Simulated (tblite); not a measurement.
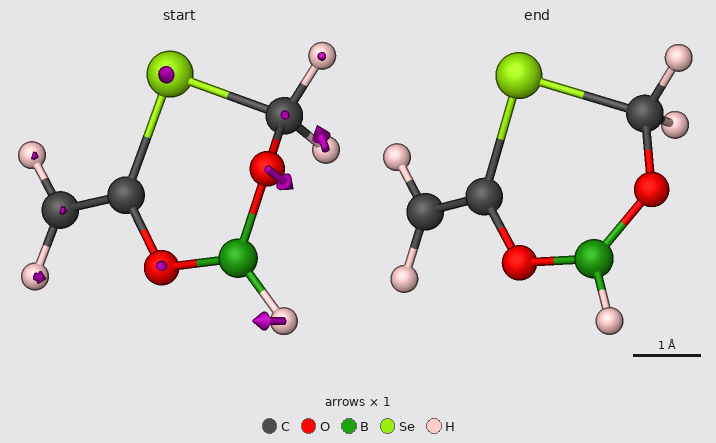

The structure of C3H5BO2Se before (left) and after (right) a relaxation, at one scale. The purple arrows give the displacements, at their true length.

A ball-and-stick model, seen at a tilt.

These are results of GFN2-xTB geometry optimisation, gas phase in tblite 0.8.0, not measurements. 

Describe what moved and what it gained.

Answer. The energy falls by 1.071 eV in 71 geometry steps. The atom that moves furthest after the best rigid fit is an O atom (0.66 Å). Largest moves by element: O 0.66 Å, H 0.62 Å, Se 0.35 Å, C 0.11 Å, B 0.07 Å. Among the contacts that change: B–O 1.502 → 1.353 Å, B–Se 3.257 → 3.133 Å, B–O 1.470 → 1.347 Å, C–O 1.386 → 1.347 Å. Among the angles between lasting bonds that change: B–O–C 109.3° → 123.8°, O–C–Se 122.9° → 116.2°, O–B–O 120.1° → 125.9°. Among other motions, torsion angles change about B–O by about 55°, C–O by about 40°, B–O by about 25°.

The GFN2-xTB geometry optimisation behind this (12 atoms in its input) took 0.64 s on one thread of Intel Xeon at 2.7 GHz, with a peak memory of 0.18 GiB. The host was shared with other jobs.
